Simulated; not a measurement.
# States across FePt/BeO/Pd

The density of states of FePt/BeO/Pd, layer by layer along the current (PBE). Dotted lines bound the barrier, the dashed one is the Fermi level; the scale's end colour stands for higher values too. The parts are FePt L1_0 (001), BeO zinc blende (001) and Pd fcc (001). To fit on one net, parts of the stack are strained in the plane by up to 2.5 %. Spin–orbit coupling is left out. The barrier's end planes leave it with Be₄O₅ in the cell rather than whole units of BeO. The stack stands between vacuum, so its outermost layers are free surfaces.

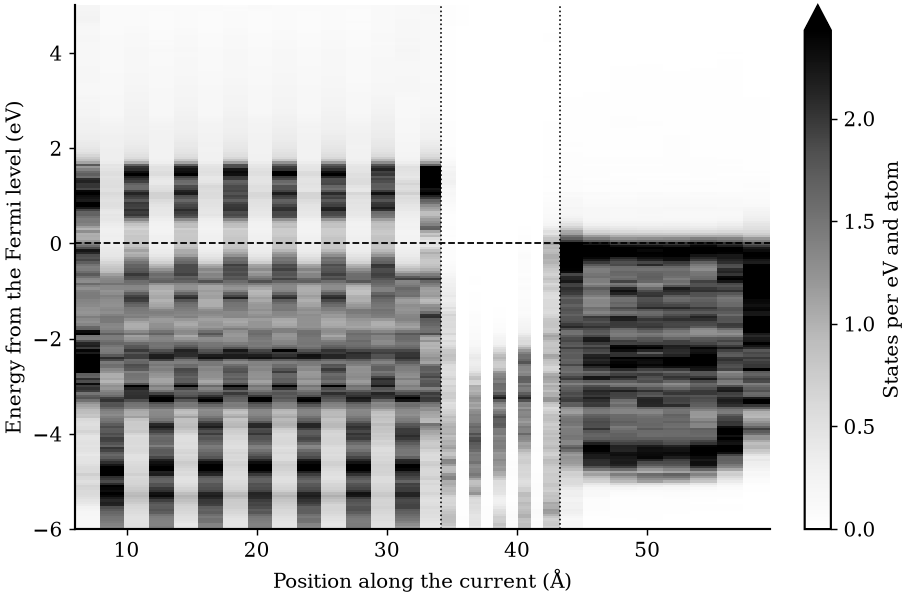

Within 0.15 eV of the Fermi level the layers inside the left electrode have about 0.32 (Pt) and about 0.84 (Fe) states per eV and atom and those inside the right one about 1.9; the barrier's first layer has 0.054 (O), its last one 0.95 (O), and those between them 0.00038 to 0.0050 (Be) and 0.0046 to 0.047 (O). States of a metal reach a little way into an insulator beside it; here few of them are left in the middle.

Unless a measurement is named, the values are calculated.

Measured cost: 12 min on 4 threads of Intel Xeon Platinum 8375C at 2.90GHz (Ice Lake), shared host (SCF, transmission and DOS, PBE, spin-polarised, Be4Fe8Pd8Pt7O5, 32 atoms, k-mesh 10×10×1, cutoff 420 eV).
